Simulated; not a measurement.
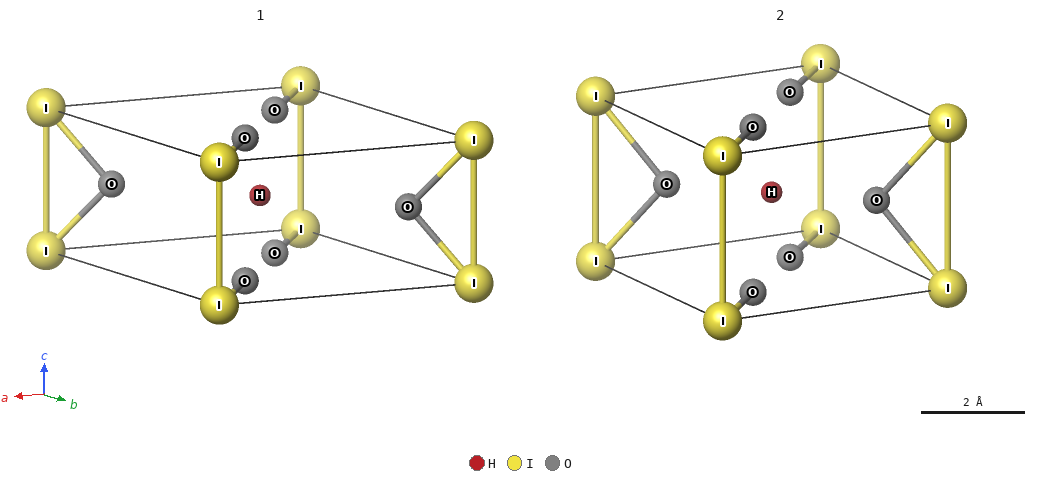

Two geometries of solid HIO$_{4}$ (built on the AlSbO4-65 type type), drawn at one scale. One is the start of a relaxation, the other its converged end. A ball-and-stick model of the cell of the calculation, seen from a free direction.

Level of theory: DFT, PBEsol, plane waves, PAW. Set-up: plane-wave cutoff 420 eV; k-point mesh 4 × 4 × 6; occupations fermi dirac; smearing width 0.03 eV; no spin polarisation; cell and atoms relaxed; force threshold 0.01 eV/Å; at most 120 steps.

Which geometry has the lower energy?

Structure 1 is the relaxed one. Over 26 accepted moves (38 points after the start) the energy falls by 588 meV per atom. The largest force component goes from 1.9 to 0.00038 eV/Å. Pressure: −24.86 GPa at the start and 0.02 GPa at the end. The line search rejected the trial steps at points 4, 19 of the run. At 10 points the geometry stayed and the basis and grid were re-selected for the new cell (energy shift of 2.1 meV per atom at most each time). The largest moves relative to the cell, 0.43 Å, are those of O atoms. H and I stay in place. The volume changes by −12.9 %, with a = b 4.993 → 5.216 Å (+4.5 %), c 3.345 → 2.895 Å (−13.4 %), γ 91.4° → 112.7°. Among the contacts that change: I–I 3.345 → 2.895 Å, I–O 2.168 → 1.836 Å, I–O 2.209 → 1.964 Å. Bond angles that change, for instance: I–O–I 98.4° → 94.9°. The space group stays Cmmm (No. 65). Cost: 32 s on 2 threads of Intel(R) Xeon(R) 6975P-C (Granite Rapids), with other jobs on the host, peak memory 0.42 GiB.
